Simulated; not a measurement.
# Layer-resolved density of states of Sc/Ru(0001)

The density of states of Sc/Ru(0001), projected onto the atoms of each layer (RPBE, 7 × 7 k-points in the plane). Symbols along the top name the layers, the dashed line is the Fermi level. The brightest or darkest 1 % of values share one colour.

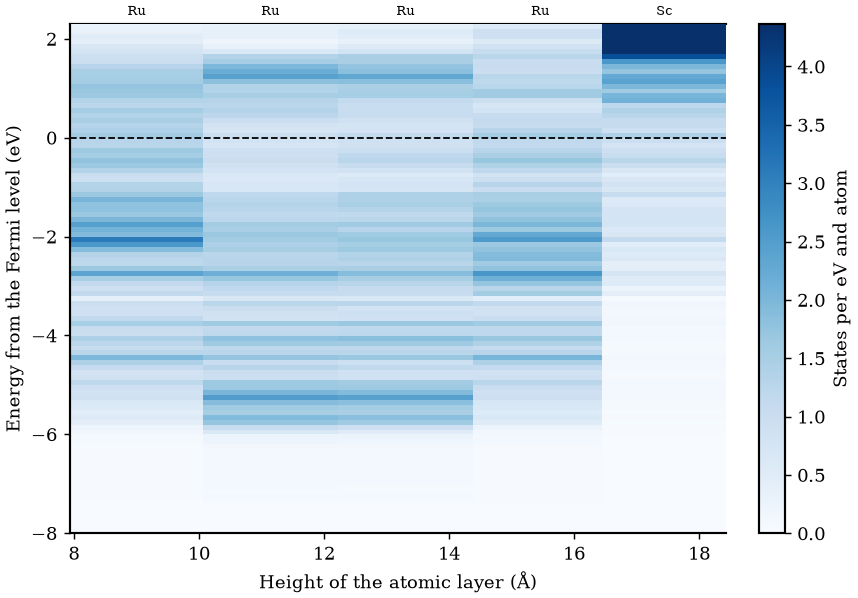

Within 1 eV of the Fermi level the Ru layer at 9.0 Å has the most states, 1.42 per eV and atom, and the Ru layers at 11.1 and 13.3 Å the fewest, 0.98. There is one Sc atom to 25.3 Å² of surface. Sc sits on the upper face alone, in fcc hollows; whether it would rather sit elsewhere isn't told here. The lower face is bare. Only some of the empty bands were computed, so the map stops below the last of them and may lack states near its top.

Run time: 8.3 min on 4 threads of Arm Neoverse N1, shared host (relaxation of atoms and DOS, RPBE, ScRu16, 17 atoms, k-mesh 7×7×1, cutoff 420 eV).
